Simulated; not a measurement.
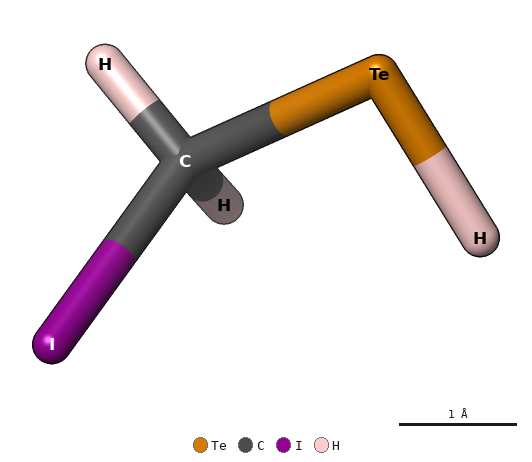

The structure as it stands in the input.

The calculation was set up as follows.

```yaml
crystal:
  periodic: [false, false, false]
  atoms:
    - {symbol: Te, position_ang: [-1.407244, -0.981917, -0.059529]}
    - {symbol: C, position_ang: [0.469532, -0.049338, 0.321893]}
    - {symbol: I, position_ang: [0.478858, 2.082343, 0.477482]}
    - {symbol: H, position_ang: [-1.495278, -0.377042, -1.599427]}
    - {symbol: H, position_ang: [1.173504, -0.305546, -0.462517]}
    - {symbol: H, position_ang: [0.822728, -0.432501, 1.275799]}
basis:
  gaussian: {orbitals: def2-SVP}
hamiltonian: {xc: {name: r2SCAN}, dispersion: rvv10}
md: {timestep: 0.5 fs, n_steps: 50, ensemble: nvt_langevin, temperature: 500, initial_velocities: maxwell_boltzmann, friction: 0.01, seed: 284}
```

It was started with:

```sh
dft run in.yaml --threads 2 --pin off --events-out ev --progress --plain --max-ram 4352MiB
```

Result (its end):

```
mean field -16481.26622019 eV, -605.6753621886 hartree, gradient 2.0e-5 eV, S^2 0.000000; 1 other end points of the search recorded, 0 dependent functions left out
the calculation of the forces begins
reference -16481.26622824 eV, -605.6753624845 hartree; 29, 29 occupied and 52, 52 virtual orbitals, 968 factors
md step    50: t =    25.00 fs  T =   455.0 K  F+E_penalty+E_count = -16481.26622019 eV  E_kin = 0.352884 eV  (27 SCF iters)
Total energy: -16481.26622824 eV, -605.6753624845 hartree
Atom 0 at    -1.368602    -0.993574    -0.068568 Å, force     0.572517     0.081622    -0.107458 eV/Å
Atom 1 at     0.591616    -0.053255     0.460769 Å, force    -0.642587    -0.479977    -1.222187 eV/Å
Atom 2 at     0.428905     2.153874     0.447809 Å, force     0.399971    -0.554165    -0.038996 eV/Å
Atom 3 at    -1.078276    -0.888566    -1.724954 Å, force    -0.010089     0.026129     0.305312 eV/Å
Atom 4 at     1.319417    -0.466190    -0.332368 Å, force    -0.718549     0.867441     1.446216 eV/Å
Atom 5 at     0.741373    -0.361455     1.510693 Å, force     0.398737     0.058950    -0.382888 eV/Å
Dipole moment:     0.077356    -0.251878    -0.030462 e Å
```

The calculation finished and met its thresholds.

The run behind this (6 atoms in its input) took 65 s on 2 threads of AMD EPYC 9R45. The host was shared, and the program was a development build.
